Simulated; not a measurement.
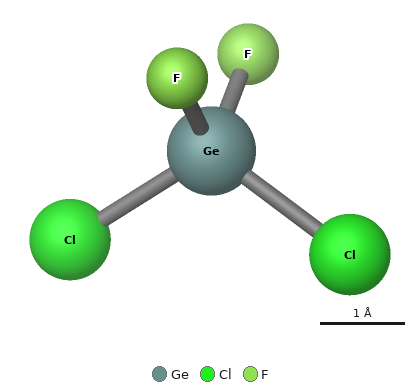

**Figure 1.** The input geometry (ball-and-stick view, seen at a tilt). Sticks mark near contacts.

Molecular dynamics of GeCl$_{2}$F$_{2}$ (part 1 of 3)

The run: molecular dynamics of GeCl$_{2}$F$_{2}$. Method and program: RHF/def2-SVP.

It belongs to a series of runs on one base structure; here: dynamics from the start.

## The input
```yaml
crystal:
  periodic: [false, false, false]
  atoms:
    - { symbol: Ge, position_ang: [-0.028058, -0.049194, 0.040594] }
    - { symbol: Cl, position_ang: [0.007544, 0.01289, 2.141323] }
    - { symbol: F, position_ang: [1.557782, -0.006188, -0.546199] }
    - { symbol: F, position_ang: [-0.783648, 1.345618, -0.546465] }
    - { symbol: Cl, position_ang: [-1.006321, -1.743727, -0.727353] }
basis:
  gaussian: { orbitals: def2-SVP }
hamiltonian:
  xc: hf
md:
  timestep: 1.0
  n_steps: 150
  ensemble: nvt_nose_hoover
  temperature: 300.0
  initial_velocities: maxwell_boltzmann
  seed: 804141
```

Machine: 1 thread of Arm Neoverse V1, 24 GiB of memory available, shared host.

Launch command:
```bash
dft run input.yaml --threads 1 --pin off --max-ram 2048MiB --backend cpu --events-out ev --progress --plain --runs-dir out
```

## What the program printed
```
Engine: dft, aarch64-unknown-linux-gnu
Functional definition: HF
  exchange = exact_x
  correlation = 0
948 factors; integrals over basis functions are off by at most 3.8e-4 eV
mean field evaluation 1: about -86874.7006 eV, gradient 3.8e1 eV
mean field evaluation 2: about -86874.7372 eV, gradient 3.8e1 eV
mean field evaluation 4: about -86877.5014 eV, gradient 2.0e0 eV
mean field evaluation 8: about -86877.5194 eV, gradient 9.5e-5 eV
mean field -86877.51943251 eV, -3192.6899514469 hartree, gradient 2.7e-5 eV, S^2 0.000000; 0 other end points of the search recorded, 0 dependent functions left out
the calculation of the forces begins
reference -86877.51943251 eV, -3192.6899514469 hartree; 42, 42 occupied and 54, 54 virtual orbitals, 948 factors
md step     0: t =     0.00 fs  T =   300.0 K  F+E_penalty+E_count = -86877.51943251 eV  E_kin = 0.116334 eV  conserved = -86877.40309851 eV  (34 SCF iters)
these checks for a lower state are left out or cut short: starts, cluster_reference, orbital_swaps, neighbouring_geometries, increment
948 factors; integrals over basis functions are off by at most 3.9e-4 eV
mean field evaluation 16: about -86877.5187 eV, gradient 3.4e-3 eV
mean field -86877.51867392 eV, -3192.6899235693 hartree, gradient 4.2e-5 eV, S^2 0.000000; 0 other end points of the search recorded, 0 dependent functions left out
the calculation of the forces begins
reference -86877.51867392 eV, -3192.6899235693 hartree; 42, 42 occupied and 54, 54 virtual orbitals, 948 factors
md step     1: t =     1.00 fs  T =   298.0 K  F+E_penalty+E_count = -86877.51867392 eV  E_kin = 0.115575 eV  conserved = -86877.40309938 eV  (36 SCF iters)
[... from here on the SCF iterations and repeated set-up lines of each step are left out, up to the last step ...]
md step     2: t =     2.00 fs  T =   292.1 K  F+E_penalty+E_count = -86877.51637298 eV  E_kin = 0.113277 eV  conserved = -86877.40309626 eV  (36 SCF iters)
md step     3: t =     3.00 fs  T =   282.4 K  F+E_penalty+E_count = -86877.51259146 eV  E_kin = 0.109503 eV  conserved = -86877.40308921 eV  (36 SCF iters)
md step     4: t =     4.00 fs  T =   269.2 K  F+E_penalty+E_count = -86877.50745340 eV  E_kin = 0.104378 eV  conserved = -86877.40307840 eV  (36 SCF iters)
md step     5: t =     5.00 fs  T =   252.9 K  F+E_penalty+E_count = -86877.50114111 eV  E_kin = 0.098084 eV  conserved = -86877.40306446 eV  (27 SCF iters)
md step     6: t =     6.00 fs  T =   234.3 K  F+E_penalty+E_count = -86877.49388702 eV  E_kin = 0.090853 eV  conserved = -86877.40304774 eV  (28 SCF iters)
md step     7: t =     7.00 fs  T =   213.9 K  F+E_penalty+E_count = -86877.48596459 eV  E_kin = 0.082959 eV  conserved = -86877.40302932 eV  (28 SCF iters)
md step     8: t =     8.00 fs  T =   192.6 K  F+E_penalty+E_count = -86877.47767502 eV  E_kin = 0.074703 eV  conserved = -86877.40300992 eV  (26 SCF iters)
md step     9: t =     9.00 fs  T =   171.2 K  F+E_penalty+E_count = -86877.46933387 eV  E_kin = 0.066398 eV  conserved = -86877.40299046 eV  (27 SCF iters)
md step    10: t =    10.00 fs  T =   150.5 K  F+E_penalty+E_count = -86877.46125605 eV  E_kin = 0.058359 eV  conserved = -86877.40297209 eV  (27 SCF iters)
md step    11: t =    11.00 fs  T =   131.2 K  F+E_penalty+E_count = -86877.45373980 eV  E_kin = 0.050883 eV  conserved = -86877.40295541 eV  (27 SCF iters)
md step    12: t =    12.00 fs  T =   114.1 K  F+E_penalty+E_count = -86877.44705295 eV  E_kin = 0.044236 eV  conserved = -86877.40294144 eV  (26 SCF iters)
md step    13: t =    13.00 fs  T =    99.6 K  F+E_penalty+E_count = -86877.44141902 eV  E_kin = 0.038640 eV  conserved = -86877.40293089 eV  (27 SCF iters)
md step    14: t =    14.00 fs  T =    88.4 K  F+E_penalty+E_count = -86877.43700669 eV  E_kin = 0.034264 eV  conserved = -86877.40292444 eV  (26 SCF iters)
md step    15: t =    15.00 fs  T =    80.5 K  F+E_penalty+E_count = -86877.43392154 eV  E_kin = 0.031212 eV  conserved = -86877.40292196 eV  (27 SCF iters)
md step    16: t =    16.00 fs  T =    76.1 K  F+E_penalty+E_count = -86877.43220343 eV  E_kin = 0.029525 eV  conserved = -86877.40292363 eV  (27 SCF iters)
md step    17: t =    17.00 fs  T =    75.2 K  F+E_penalty+E_count = -86877.43182636 eV  E_kin = 0.029179 eV  conserved = -86877.40292913 eV  (27 SCF iters)
md step    18: t =    18.00 fs  T =    77.6 K  F+E_penalty+E_count = -86877.43270357 eV  E_kin = 0.030089 eV  conserved = -86877.40293791 eV  (26 SCF iters)
md step    19: t =    19.00 fs  T =    82.8 K  F+E_penalty+E_count = -86877.43469629 eV  E_kin = 0.032118 eV  conserved = -86877.40294920 eV  (27 SCF iters)
md step    20: t =    20.00 fs  T =    90.5 K  F+E_penalty+E_count = -86877.43762565 eV  E_kin = 0.035092 eV  conserved = -86877.40296210 eV  (36 SCF iters)
md step    21: t =    21.00 fs  T =   100.1 K  F+E_penalty+E_count = -86877.44128660 eV  E_kin = 0.038807 eV  conserved = -86877.40297568 eV  (36 SCF iters)
md step    22: t =    22.00 fs  T =   111.0 K  F+E_penalty+E_count = -86877.44546244 eV  E_kin = 0.043050 eV  conserved = -86877.40298904 eV  (35 SCF iters)
md step    23: t =    23.00 fs  T =   122.8 K  F+E_penalty+E_count = -86877.44993823 eV  E_kin = 0.047610 eV  conserved = -86877.40300108 eV  (36 SCF iters)
md step    24: t =    24.00 fs  T =   134.8 K  F+E_penalty+E_count = -86877.45451388 eV  E_kin = 0.052286 eV  conserved = -86877.40301194 eV  (36 SCF iters)
md step    25: t =    25.00 fs  T =   146.7 K  F+E_penalty+E_count = -86877.45901060 eV  E_kin = 0.056901 eV  conserved = -86877.40302097 eV  (36 SCF iters)
md step    26: t =    26.00 fs  T =   158.1 K  F+E_penalty+E_count = -86877.46327715 eV  E_kin = 0.061306 eV  conserved = -86877.40302810 eV  (36 SCF iters)
md step    27: t =    27.00 fs  T =   168.6 K  F+E_penalty+E_count = -86877.46719067 eV  E_kin = 0.065375 eV  conserved = -86877.40303365 eV  (36 SCF iters)
md step    28: t =    28.00 fs  T =   178.0 K  F+E_penalty+E_count = -86877.47065385 eV  E_kin = 0.069012 eV  conserved = -86877.40303762 eV  (36 SCF iters)
md step    29: t =    29.00 fs  T =   186.0 K  F+E_penalty+E_count = -86877.47359129 eV  E_kin = 0.072140 eV  conserved = -86877.40304063 eV  (35 SCF iters)
md step    30: t =    30.00 fs  T =   192.6 K  F+E_penalty+E_count = -86877.47594278 eV  E_kin = 0.074696 eV  conserved = -86877.40304287 eV  (36 SCF iters)
md step    31: t =    31.00 fs  T =   197.6 K  F+E_penalty+E_count = -86877.47765838 eV  E_kin = 0.076629 eV  conserved = -86877.40304473 eV  (36 SCF iters)
md step    32: t =    32.00 fs  T =   200.9 K  F+E_penalty+E_count = -86877.47869392 eV  E_kin = 0.077893 eV  conserved = -86877.40304635 eV  (35 SCF iters)
md step    33: t =    33.00 fs  T =   202.3 K  F+E_penalty+E_count = -86877.47900912 eV  E_kin = 0.078446 eV  conserved = -86877.40304769 eV  (36 SCF iters)
md step    34: t =    34.00 fs  T =   201.8 K  F+E_penalty+E_count = -86877.47856824 eV  E_kin = 0.078249 eV  conserved = -86877.40304856 eV  (36 SCF iters)
md step    35: t =    35.00 fs  T =   199.3 K  F+E_penalty+E_count = -86877.47734327 eV  E_kin = 0.077273 eV  conserved = -86877.40304866 eV  (35 SCF iters)
md step    36: t =    36.00 fs  T =   194.7 K  F+E_penalty+E_count = -86877.47531883 eV  E_kin = 0.075500 eV  conserved = -86877.40304760 eV  (36 SCF iters)
md step    37: t =    37.00 fs  T =   188.1 K  F+E_penalty+E_count = -86877.47249842 eV  E_kin = 0.072932 eV  conserved = -86877.40304524 eV  (36 SCF iters)
md step    38: t =    38.00 fs  T =   179.5 K  F+E_penalty+E_count = -86877.46890936 eV  E_kin = 0.069593 eV  conserved = -86877.40304089 eV  (36 SCF iters)
md step    39: t =    39.00 fs  T =   169.0 K  F+E_penalty+E_count = -86877.46460878 eV  E_kin = 0.065538 eV  conserved = -86877.40303458 eV  (36 SCF iters)
md step    40: t =    40.00 fs  T =   156.9 K  F+E_penalty+E_count = -86877.45968555 eV  E_kin = 0.060853 eV  conserved = -86877.40302627 eV  (36 SCF iters)
md step    41: t =    41.00 fs  T =   143.5 K  F+E_penalty+E_count = -86877.45426099 eV  E_kin = 0.055658 eV  conserved = -86877.40301616 eV  (35 SCF iters)
md step    42: t =    42.00 fs  T =   129.2 K  F+E_penalty+E_count = -86877.44848647 eV  E_kin = 0.050099 eV  conserved = -86877.40300453 eV  (36 SCF iters)
md step    43: t =    43.00 fs  T =   114.4 K  F+E_penalty+E_count = -86877.44253886 eV  E_kin = 0.044354 eV  conserved = -86877.40299182 eV  (27 SCF iters)
md step    44: t =    44.00 fs  T =    99.6 K  F+E_penalty+E_count = -86877.43661370 eV  E_kin = 0.038613 eV  conserved = -86877.40297853 eV  (27 SCF iters)
md step    45: t =    45.00 fs  T =    85.3 K  F+E_penalty+E_count = -86877.43091699 eV  E_kin = 0.033084 eV  conserved = -86877.40296529 eV  (27 SCF iters)
md step    46: t =    46.00 fs  T =    72.1 K  F+E_penalty+E_count = -86877.42565583 eV  E_kin = 0.027971 eV  conserved = -86877.40295267 eV  (27 SCF iters)
md step    47: t =    47.00 fs  T =    60.5 K  F+E_penalty+E_count = -86877.42102900 eV  E_kin = 0.023475 eV  conserved = -86877.40294123 eV  (26 SCF iters)
md step    48: t =    48.00 fs  T =    51.0 K  F+E_penalty+E_count = -86877.41721778 eV  E_kin = 0.019777 eV  conserved = -86877.40293149 eV  (27 SCF iters)
md step    49: t =    49.00 fs  T =    43.9 K  F+E_penalty+E_count = -86877.41437760 eV  E_kin = 0.017036 eV  conserved = -86877.40292393 eV  (28 SCF iters)
md step    50: t =    50.00 fs  T =    39.7 K  F+E_penalty+E_count = -86877.41263081 eV  E_kin = 0.015379 eV  conserved = -86877.40291890 eV  (28 SCF iters)
md step    51: t =    51.00 fs  T =    38.4 K  F+E_penalty+E_count = -86877.41206102 eV  E_kin = 0.014893 eV  conserved = -86877.40291660 eV  (28 SCF iters)
md step    52: t =    52.00 fs  T =    40.3 K  F+E_penalty+E_count = -86877.41270921 eV  E_kin = 0.015626 eV  conserved = -86877.40291700 eV  (28 SCF iters)
md step    53: t =    53.00 fs  T =    45.3 K  F+E_penalty+E_count = -86877.41457208 eV  E_kin = 0.017581 eV  conserved = -86877.40292018 eV  (28 SCF iters)
md step    54: t =    54.00 fs  T =    53.4 K  F+E_penalty+E_count = -86877.41760170 eV  E_kin = 0.020720 eV  conserved = -86877.40292602 eV  (28 SCF iters)
md step    55: t =    55.00 fs  T =    64.4 K  F+E_penalty+E_count = -86877.42170749 eV  E_kin = 0.024958 eV  conserved = -86877.40293425 eV  (28 SCF iters)
md step    56: t =    56.00 fs  T =    77.8 K  F+E_penalty+E_count = -86877.42676020 eV  E_kin = 0.030176 eV  conserved = -86877.40294454 eV  (27 SCF iters)
md step    57: t =    57.00 fs  T =    93.4 K  F+E_penalty+E_count = -86877.43259731 eV  E_kin = 0.036219 eV  conserved = -86877.40295641 eV  (27 SCF iters)
md step    58: t =    58.00 fs  T =   110.6 K  F+E_penalty+E_count = -86877.43903029 eV  E_kin = 0.042904 eV  conserved = -86877.40296938 eV  (27 SCF iters)
md step    59: t =    59.00 fs  T =   129.0 K  F+E_penalty+E_count = -86877.44585268 eV  E_kin = 0.050032 eV  conserved = -86877.40298282 eV  (27 SCF iters)
md step    60: t =    60.00 fs  T =   148.0 K  F+E_penalty+E_count = -86877.45284942 eV  E_kin = 0.057393 eV  conserved = -86877.40299617 eV  (28 SCF iters)
md step    61: t =    61.00 fs  T =   167.0 K  F+E_penalty+E_count = -86877.45980600 eV  E_kin = 0.064774 eV  conserved = -86877.40300884 eV  (28 SCF iters)
md step    62: t =    62.00 fs  T =   185.6 K  F+E_penalty+E_count = -86877.46651764 eV  E_kin = 0.071971 eV  conserved = -86877.40302034 eV  (28 SCF iters)
md step    63: t =    63.00 fs  T =   203.2 K  F+E_penalty+E_count = -86877.47279733 eV  E_kin = 0.078798 eV  conserved = -86877.40303025 eV  (36 SCF iters)
md step    64: t =    64.00 fs  T =   219.4 K  F+E_penalty+E_count = -86877.47848245 eV  E_kin = 0.085089 eV  conserved = -86877.40303831 eV  (36 SCF iters)
md step    65: t =    65.00 fs  T =   233.9 K  F+E_penalty+E_count = -86877.48343928 eV  E_kin = 0.090706 eV  conserved = -86877.40304438 eV  (36 SCF iters)
md step    66: t =    66.00 fs  T =   246.4 K  F+E_penalty+E_count = -86877.48756494 eV  E_kin = 0.095541 eV  conserved = -86877.40304830 eV  (36 SCF iters)
md step    67: t =    67.00 fs  T =   256.6 K  F+E_penalty+E_count = -86877.49078797 eV  E_kin = 0.099516 eV  conserved = -86877.40305067 eV  (36 SCF iters)
md step    68: t =    68.00 fs  T =   264.5 K  F+E_penalty+E_count = -86877.49306423 eV  E_kin = 0.102580 eV  conserved = -86877.40305131 eV  (36 SCF iters)
md step    69: t =    69.00 fs  T =   270.0 K  F+E_penalty+E_count = -86877.49437445 eV  E_kin = 0.104706 eV  conserved = -86877.40305100 eV  (36 SCF iters)
md step    70: t =    70.00 fs  T =   273.1 K  F+E_penalty+E_count = -86877.49471762 eV  E_kin = 0.105885 eV  conserved = -86877.40304985 eV  (36 SCF iters)
md step    71: t =    71.00 fs  T =   273.7 K  F+E_penalty+E_count = -86877.49410677 eV  E_kin = 0.106122 eV  conserved = -86877.40304808 eV  (35 SCF iters)
md step    72: t =    72.00 fs  T =   271.9 K  F+E_penalty+E_count = -86877.49256494 eV  E_kin = 0.105433 eV  conserved = -86877.40304583 eV  (36 SCF iters)
md step    73: t =    73.00 fs  T =   267.8 K  F+E_penalty+E_count = -86877.49012314 eV  E_kin = 0.103841 eV  conserved = -86877.40304307 eV  (36 SCF iters)
md step    74: t =    74.00 fs  T =   261.4 K  F+E_penalty+E_count = -86877.48682055 eV  E_kin = 0.101379 eV  conserved = -86877.40303952 eV  (36 SCF iters)
md step    75: t =    75.00 fs  T =   253.0 K  F+E_penalty+E_count = -86877.48270754 eV  E_kin = 0.098090 eV  conserved = -86877.40303508 eV  (36 SCF iters)
md step    76: t =    76.00 fs  T =   242.5 K  F+E_penalty+E_count = -86877.47784938 eV  E_kin = 0.094035 eV  conserved = -86877.40302914 eV  (36 SCF iters)
md step    77: t =    77.00 fs  T =   230.3 K  F+E_penalty+E_count = -86877.47233260 eV  E_kin = 0.089293 eV  conserved = -86877.40302172 eV  (35 SCF iters)
md step    78: t =    78.00 fs  T =   216.5 K  F+E_penalty+E_count = -86877.46626887 eV  E_kin = 0.083971 eV  conserved = -86877.40301244 eV  (36 SCF iters)
md step    79: t =    79.00 fs  T =   201.7 K  F+E_penalty+E_count = -86877.45979910 eV  E_kin = 0.078206 eV  conserved = -86877.40300126 eV  (28 SCF iters)
md step    80: t =    80.00 fs  T =   186.1 K  F+E_penalty+E_count = -86877.45309418 eV  E_kin = 0.072165 eV  conserved = -86877.40298853 eV  (28 SCF iters)
md step    81: t =    81.00 fs  T =   170.3 K  F+E_penalty+E_count = -86877.44635174 eV  E_kin = 0.066043 eV  conserved = -86877.40297435 eV  (28 SCF iters)
md step    82: t =    82.00 fs  T =   154.9 K  F+E_penalty+E_count = -86877.43979101 eV  E_kin = 0.060059 eV  conserved = -86877.40295948 eV  (28 SCF iters)
md step    83: t =    83.00 fs  T =   140.4 K  F+E_penalty+E_count = -86877.43364271 eV  E_kin = 0.054443 eV  conserved = -86877.40294471 eV  (27 SCF iters)
md step    84: t =    84.00 fs  T =   127.5 K  F+E_penalty+E_count = -86877.42813737 eV  E_kin = 0.049428 eV  conserved = -86877.40293090 eV  (27 SCF iters)
md step    85: t =    85.00 fs  T =   116.7 K  F+E_penalty+E_count = -86877.42349189 eV  E_kin = 0.045237 eV  conserved = -86877.40291880 eV  (26 SCF iters)
md step    86: t =    86.00 fs  T =   108.5 K  F+E_penalty+E_count = -86877.41989656 eV  E_kin = 0.042066 eV  conserved = -86877.40290937 eV  (26 SCF iters)
md step    87: t =    87.00 fs  T =   103.3 K  F+E_penalty+E_count = -86877.41750219 eV  E_kin = 0.040076 eV  conserved = -86877.40290312 eV  (27 SCF iters)
md step    88: t =    88.00 fs  T =   101.5 K  F+E_penalty+E_count = -86877.41641042 eV  E_kin = 0.039378 eV  conserved = -86877.40290045 eV  (26 SCF iters)
md step    89: t =    89.00 fs  T =   103.2 K  F+E_penalty+E_count = -86877.41666667 eV  E_kin = 0.040031 eV  conserved = -86877.40290154 eV  (27 SCF iters)
md step    90: t =    90.00 fs  T =   108.4 K  F+E_penalty+E_count = -86877.41825642 eV  E_kin = 0.042034 eV  conserved = -86877.40290617 eV  (27 SCF iters)
md step    91: t =    91.00 fs  T =   116.9 K  F+E_penalty+E_count = -86877.42110595 eV  E_kin = 0.045328 eV  conserved = -86877.40291437 eV  (35 SCF iters)
```

Run time: the run behind this (5 atoms in its input) took 6.2 min of wall time on one thread of Arm Neoverse V1. The machine was shared with other jobs. The program was a development build.
